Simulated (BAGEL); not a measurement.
# CH3K (SMILES [CH3][K]): HF/6-31G(d) (density fitting with qzvpp-jkfit, spherical functions)

Aim: the vertical singlet–triplet gap of CH3K at HF/6-31G* (density fitting with qzvpp-jkfit, spherical functions), from 2 runs. 

The results are computed with BAGEL 1.2.2.

3 further runs of the same task are left out: 2 that didn't finish, 1 set aside as unsound or not needed. Runs told in other sessions of the task aren't counted.

### Step 1. The molecule

CH3K has 5 atoms, charge 0, and is taken as a singlet. As SMILES, `[CH3][K]`. The shape is that of a PBE0-D4/def2-TZVP optimisation.

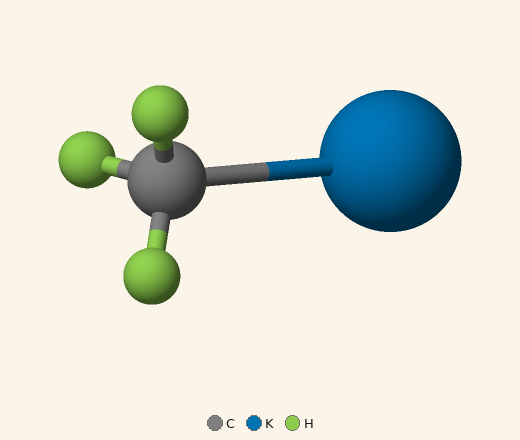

The structure, seen from a chosen angle (carbon grey, potassium blue, hydrogen green).

### Step 2. The energy at HF/6-31G(d) (density fitting with qzvpp-jkfit, spherical functions)

The input, input.json:

```json
{ "bagel" : [

{
  "title" : "molecule",
  "basis" : "6-31gs.json",
  "df_basis" : "qzvpp-jkfit",
  "angstrom" : "true",
  "geometry" : [
    { "atom" : "C", "xyz" : [      -0.241700,       0.077100,      -0.123300 ] },
    { "atom" : "K", "xyz" : [       2.067700,      -0.765900,       0.932700 ] },
    { "atom" : "H", "xyz" : [      -1.091400,      -0.130700,       0.540300 ] },
    { "atom" : "H", "xyz" : [      -0.452400,      -0.413600,      -1.082700 ] },
    { "atom" : "H", "xyz" : [      -0.232300,       1.159400,      -0.308300 ] }
  ]
},

{
  "title" : "hf"
},

{
  "title" : "print",
  "file" : "orbitals.molden",
  "orbitals" : "true"
}

]}
```

The basis set 6-31G* is read from a file made from the Basis Set Exchange's data (not shown).

Run with:

```console
$ BAGEL_NUM_THREADS=1 BAGEL input.json > input.out
```

The program printed:

```text
* using 1 threads per process

  ===============================================================
  ===============================================================

  *** Geometry ***

  { "atom" : "C", "xyz" : [     -0.456747,      0.145698,     -0.233003 ] },
  { "atom" : "K", "xyz" : [      3.907387,     -1.447341,      1.762548 ] },
  { "atom" : "H", "xyz" : [     -2.062447,     -0.246987,      1.021019 ] },
  { "atom" : "H", "xyz" : [     -0.854912,     -0.781591,     -2.046006 ] },
  { "atom" : "H", "xyz" : [     -0.438983,      2.190948,     -0.582603 ] },

  Number of auxiliary basis functions:      289

  Since a DF basis is specified, we compute 2- and 3-index integrals:
    o Being stored without compression. Storage requirement is 0.006 GB

  Number of basis functions:       52
  Number of electrons      :       28

    * METHOD: MOLECULE                             0.07

  *** RHF ***

  === Nuclear Repulsion ===
    41.4119130965

      * DIIS with orbital gradients will be used.

  === RHF iteration (6-31gs.json) ===
      0       -638.53945910          0.02280793           0.01
      1       -638.62947485          0.01336459           0.01
      2       -638.66991159          0.00127564           0.01
      3       -638.67083767          0.00036488           0.01
      4       -638.67095414          0.00011645           0.01
      5       -638.67097004          0.00003060           0.01
      6       -638.67097139          0.00000953           0.01
      7       -638.67097152          0.00000288           0.01
      8       -638.67097153          0.00000102           0.01
      9       -638.67097153          0.00000032           0.01
     10       -638.67097153          0.00000015           0.01
     11       -638.67097153          0.00000003           0.01
     12       -638.67097153          0.00000001           0.01
    * SCF iteration converged.

    * Permanent dipole moment:
           (   -2.805693,     1.024144,    -1.282889) a.u.

    * METHOD: HF                                   0.18

    * METHOD: PRINT                                0.01

  ===============================================================
```

It took 0.38 s on 1 thread of Arm Neoverse V2, shared host.

### Step 3. The triplet, same level

The input, input.json:

```json
{ "bagel": [

{
  "title": "molecule",
  "basis": "6-31gs.json",
  "df_basis": "qzvpp-jkfit",
  "angstrom": "true",
  "geometry": [
    { "atom": "C", "xyz": [   -0.241700,    0.077100,   -0.123300 ] },
    { "atom": "K", "xyz": [    2.067700,   -0.765900,    0.932700 ] },
    { "atom": "H", "xyz": [   -1.091400,   -0.130700,    0.540300 ] },
    { "atom": "H", "xyz": [   -0.452400,   -0.413600,   -1.082700 ] },
    { "atom": "H", "xyz": [   -0.232300,    1.159400,   -0.308300 ] }
  ]
},
{ "title": "uhf", "nopen": 2 },
{ "title": "print", "file": "orbitals.molden", "orbitals": "true" }

]}
```

The basis set 6-31G* is read from a file made from the Basis Set Exchange's data (not shown).

Run with:

```console
$ BAGEL_NUM_THREADS=1 BAGEL input.json > input.out
```

The program printed:

```text
* using 1 threads per process

  ===============================================================
  ===============================================================

  *** Geometry ***

  { "atom" : "C", "xyz" : [     -0.456747,      0.145698,     -0.233003 ] },
  { "atom" : "K", "xyz" : [      3.907387,     -1.447341,      1.762548 ] },
  { "atom" : "H", "xyz" : [     -2.062447,     -0.246987,      1.021019 ] },
  { "atom" : "H", "xyz" : [     -0.854912,     -0.781591,     -2.046006 ] },
  { "atom" : "H", "xyz" : [     -0.438983,      2.190948,     -0.582603 ] },

  Number of auxiliary basis functions:      289

  Since a DF basis is specified, we compute 2- and 3-index integrals:
    o Being stored without compression. Storage requirement is 0.006 GB

  Number of basis functions:       52
  Number of electrons      :       28

    * METHOD: MOLECULE                             0.07

  *** Open-shell HF ***

  === Nuclear Repulsion ===
    41.4119130965

      * DIIS with orbital gradients will be used.

  === UHF iteration (6-31gs.json) ===
      0       -638.61078657          0.02133604           0.02
      1       -638.64439416          0.00636206           0.02
      2       -638.64941868          0.00268469           0.02
      3       -638.65058882          0.00113532           0.02
      4       -638.65118560          0.00033039           0.02
      5       -638.65131015          0.00008753           0.02
      6       -638.65132533          0.00003955           0.02
      7       -638.65132909          0.00001820           0.02
      8       -638.65132972          0.00000402           0.02
      9       -638.65132974          0.00000092           0.02
     10       -638.65132975          0.00000044           0.02
     11       -638.65132975          0.00000024           0.02
     12       -638.65132975          0.00000016           0.02
     13       -638.65132975          0.00000003           0.02
     14       -638.65132975          0.00000001           0.02
     15       -638.65132975          0.00000001           0.02
    * SCF iteration converged.

    * S^2 (UHF) is 2.0072

    * Permanent dipole moment:
           (    1.480523,    -0.540440,     0.676985) a.u.

    * METHOD: UHF                                  0.37

    * METHOD: PRINT                                0.01

  ===============================================================
```

Wall time 0.56 s (1 thread of Arm Neoverse V2, shared host).

### Step 4. Results

Level: HF/6-31G* (density fitting with qzvpp-jkfit, spherical functions).

| quantity | value |
| --- | --- |
| singlet: total energy | -638.67097 Eh |
| singlet: dipole moment | 8.26 D |
| singlet: HOMO energy | -5.87 eV |
| singlet: LUMO energy | -0.02 eV |
| singlet: HOMO–LUMO gap | 5.84 eV |
| triplet: total energy | -638.65133 Eh |
| triplet: dipole moment | 4.36 D |
| triplet: ⟨S²⟩ | 2.007 |
| vertical energy of the triplet above the singlet | 0.534 eV |

In words: At this shape the triplet lies 0.53 eV (12.3 kcal/mol) above the singlet.
